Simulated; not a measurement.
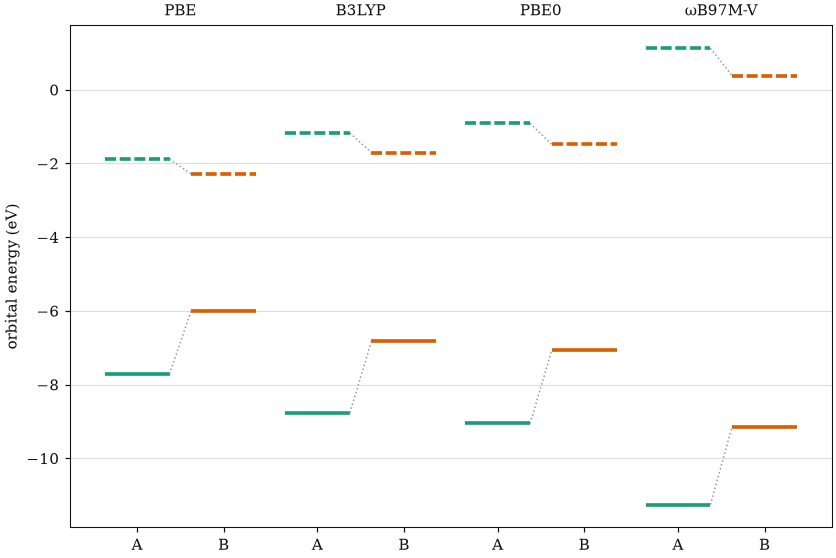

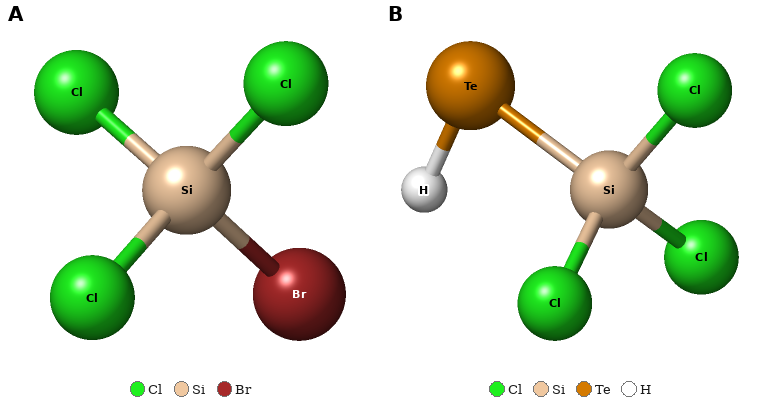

One change: A, SiBrCl₃ (SMILES Cl[Si](Cl)(Cl)Br), becomes B, SiHTeCl₃ (SMILES Cl[Si](Cl)(Cl)[TeH]). Br on Si is replaced by TeH. HOMO (solid) and LUMO (dashed) computed in def2-TZVPP at PBE0-D4/def2-TZVP geometries, both minima by their frequencies, gas phase. Empty levels above zero depend strongly on the basis.

What does the change do to HOMO and LUMO?

Answer. PBE: the HOMO rises by 1.72 eV, the LUMO falls by 0.41 eV, and the separation goes from 5.83 to 3.70 eV. B3LYP: the HOMO rises by 1.94 eV, the LUMO falls by 0.53 eV, and the separation goes from 7.59 to 5.12 eV. PBE0: the HOMO rises by 1.99 eV, the LUMO falls by 0.57 eV, and the separation goes from 8.14 to 5.58 eV. ωB97M-V: the HOMO rises by 2.11 eV, the LUMO falls by 0.74 eV, and the separation goes from 12.39 to 9.53 eV.

Do the functionals agree on the effect?

Answer. They agree on the direction for both levels; the HOMO shift lies between 1.72 and 2.11 eV and the LUMO shift between −0.74 and −0.41 eV, while the separations themselves differ by up to 6.6 eV between functionals.

Note: core potentials past krypton; spin-orbit coupling is left out, and with Te it can shift these values.
